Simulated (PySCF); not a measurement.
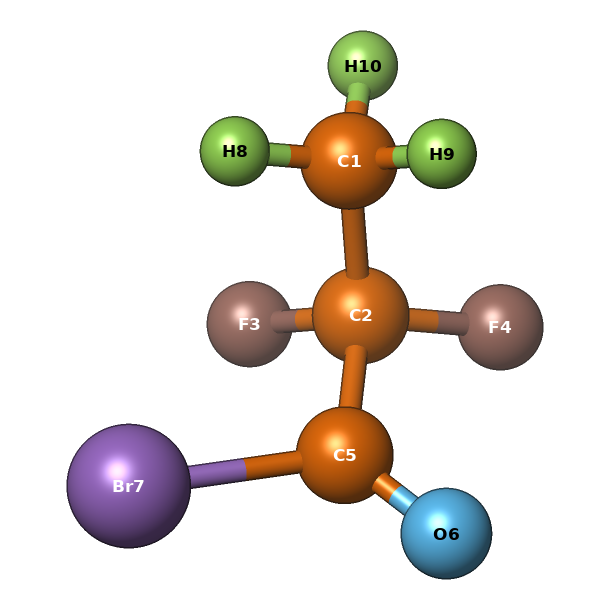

Computed geometry: GFN2-xTB optimisation. No frequency run is at hand to confirm it as a minimum. Level of theory: B3LYP/pcJ-1 (pcSseg-1 on Br) indirect spin-spin coupling, non-relativistic, gas phase (PySCF 2.14.0). Isotopes: 13C, 19F, 1H, 17O.

Give the spin–spin coupling constants of these pairs, with the number of bonds between them: C2/F3, C2/F4, C1/F3, C1/F4, F3/C5, F3/F4, F4/C5, F3/H10, F3/H8, F3/H9, F3/O6, F4/H10, F4/H8.

```
   pair  bonds apart  J (Hz)
 C2, F3            1  −313.4
 C2, F4            1  −316.0
 C1, F3            2    25.8
 C1, F4            2    24.1
 F3, C5            2    41.2
 F3, F4            2   200.8
 F4, C5            2    28.8
F3, H10            3     9.9
 F3, H8            3     1.7
 F3, H9            3    38.5
 F3, O6            3     6.4
F4, H10            3     8.5
 F4, H8            3    39.0
```

Density functionals are unreliable for couplings to fluorine, so those rows may be far off.

The geometry is semi-empirical. Around Br such bond lengths and angles can be off by a tenth of an ångström or more and by several degrees, and values that hang on the shape move with them.

Cost: the PySCF run behind this (10 atoms in its input) needed 46 s of wall time on one thread of Arm Neoverse V1, with a peak memory of 0.95 GiB. The host was shared with other jobs.
